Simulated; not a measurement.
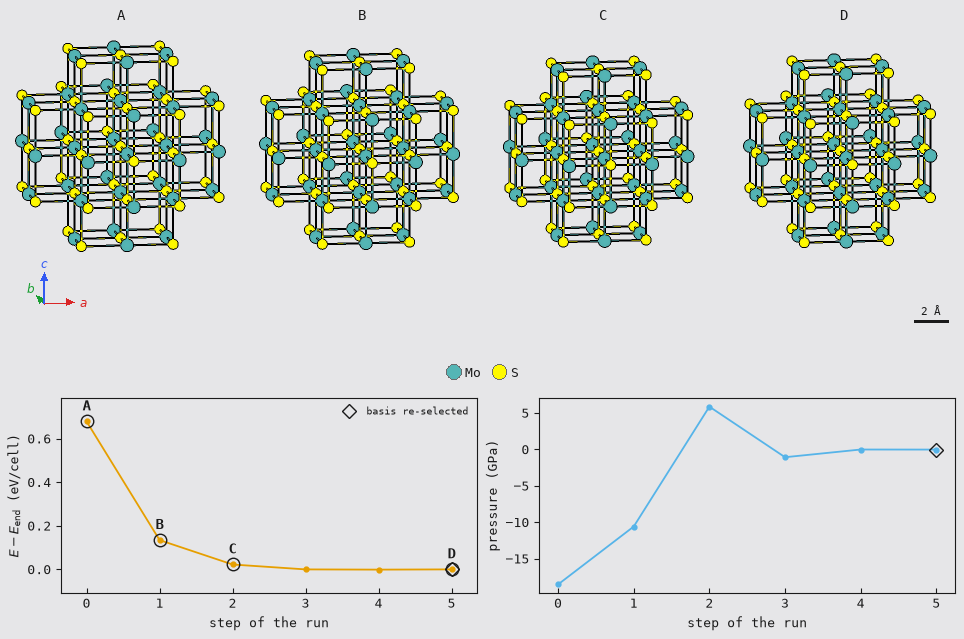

Frames of a relaxation of a crystal of MoS (built on the rock salt type), marked on the history of the run. Style: ball-and-stick. Shown: the conventional cell (4 times the calculation's cell), from a free direction. Lengths and directions refer to the drawn axes.

Case: no spin polarisation.

Method: DFT PBE+U, scalar-relativistic, plane waves, PAW. (plane-wave cutoff 420 eV; k-point mesh 14 × 14 × 14; occupations gaussian; smearing width 0.1 eV; U Mo 4.38 eV; no spin polarisation; cell and atoms relaxed; force threshold 0.01 eV/Å; at most 60 steps)

Question: What happens along the run?

Answer: No atom moves by more than 0.005 Å relative to the cell. The drawn cell changes as follows: a = b = c 5.475 → 5.014 Å (−8.4 %); the volume changes by −23.2 %. Some distances before and after: Mo–S 2.737 → 2.507 Å. The space group stays Fm-3m (No. 225). Over 4 accepted moves (5 points after the start) the energy falls by 0.679 eV per cell of the calculation. All forces vanish by symmetry, so only the cell relaxes. The pressure goes from −18.53 to −0.02 GPa. The SCF was repeated once at an unchanged geometry on a basis and grid sized afresh for the cell, which shifted the energy by 1.1 meV per cell of the calculation at most. Energy changes below include the shifts from bases selected anew. From step 0 to 1: volume −13.9 %, energy −0.545 eV per cell of the calculation. From step 1 to 2: volume −14.6 %, energy −0.112 eV per cell of the calculation. From step 2 to 5: volume +4.5 %, energy −22.4 meV per cell of the calculation.

```csv
step,"E − E(0), meV/atom","pressure, GPa","volume, Å³/atom",note
0,0.00,-18.53,20.511,
1,-272.29,-10.58,17.655,
2,-328.30,5.87,15.077,
3,-339.55,-1.07,15.905,
4,-340.06,-0.01,15.761,
5,-339.51,-0.02,15.761,"same geometry, new basis"
```

A run of the PBE+U cell relaxation behind this (2 atoms in its input) needed 27 s on one thread of Intel Xeon Platinum 8375C (Ice Lake), with a peak memory of 0.44 GiB. Launch command: `dft run input.yaml --threads 1 --pin off --max-ram 2560MiB --backend cpu --events-out ev --progress --plain --runs-dir out`. The host was shared with other jobs. The program was a development build.
